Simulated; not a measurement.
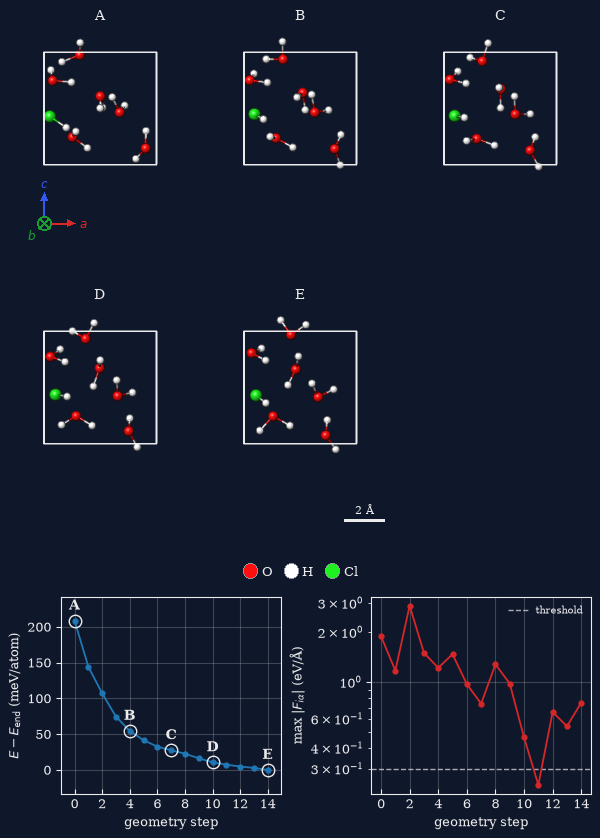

Frames of a relaxation of an amorphous cell of composition H13ClO6, marked on the history of the run. Style: ball-and-stick. Shown: the cell of the calculation (origin shifted), along the b axis.

The cell holds 6 H2O + 1 HCl. The run prepares the start of a later molecular dynamics calculation, from a guessed geometry.

Method: DFT PBE-D3(BJ), scalar-relativistic, plane waves, PAW. Set-up: plane-wave cutoff 420 eV; k-point mesh 1 × 1 × 1; occupations fermi dirac; smearing width 0.02 eV; no spin polarisation; atoms relaxed in a fixed cell; force threshold 0.3 eV/Å; at most 15 steps.

### Describe the path.

The relaxation stopped without meeting its thresholds, so the last structure isn't shown to be converged. It used up its limit of 15 steps. An H atom moves most: 1.61 Å along [0 1 3]. Largest moves by element: H 1.61 Å, O 1.15 Å, Cl 0.31 Å. The lattice vectors keep their values. Some distances before and after: Cl–H 1.280 → 1.351 Å, H–O 0.969 → 0.999 Å. Among the angles between lasting bonds that change: H–O–H 104.0° → 100.8°, H–O–H 104.0° → 106.1°. After 14 geometry steps the energy has fallen by 209 meV per atom. Largest force component: 1.9 eV/Å at the start, 0.75 eV/Å at the end. The forces were under the threshold at step 11 (counted from 0), but the run went on from there. From step 0 to 4: an H atom moves most (0.58 Å), energy −154 meV per atom. From step 4 to 7: an H atom moves most (0.50 Å), energy −27.1 meV per atom. From step 7 to 10: an H atom moves most (0.47 Å), energy −16.9 meV per atom. From step 10 to 14: an H atom moves most (0.69 Å), energy −10.6 meV per atom.

```tsv
step	E − E(0), meV/atom	largest force component, eV/Å
0	0.00	1.8866
1	-64.43	1.1719
2	-101.69	2.8884
3	-134.23	1.4995
4	-154.15	1.2177
5	-167.14	1.4721
6	-176.16	0.9698
7	-181.24	0.7401
8	-186.08	1.2788
9	-192.38	0.9780
10	-198.16	0.4631
11	-201.42	0.2393
12	-203.94	0.6596
13	-205.90	0.5400
14	-208.75	0.7510
```

Limits of the set-up: the program's low-accuracy preset was used; the periodic images lie only 5.7 Å apart, so the values are limited by the cell's size.

Time and hardware: the PBE-D3(BJ) relaxation behind this (20 atoms in its input) lasted 15 s of wall time on one thread of Arm Neoverse V2, with a peak memory of 0.3 GiB. The command was `dft run input.yaml --threads 1 --pin off --max-ram 3072MiB --backend cpu --events-out ev --progress --plain --runs-dir out`. The host was shared with other jobs. The program was a development build.
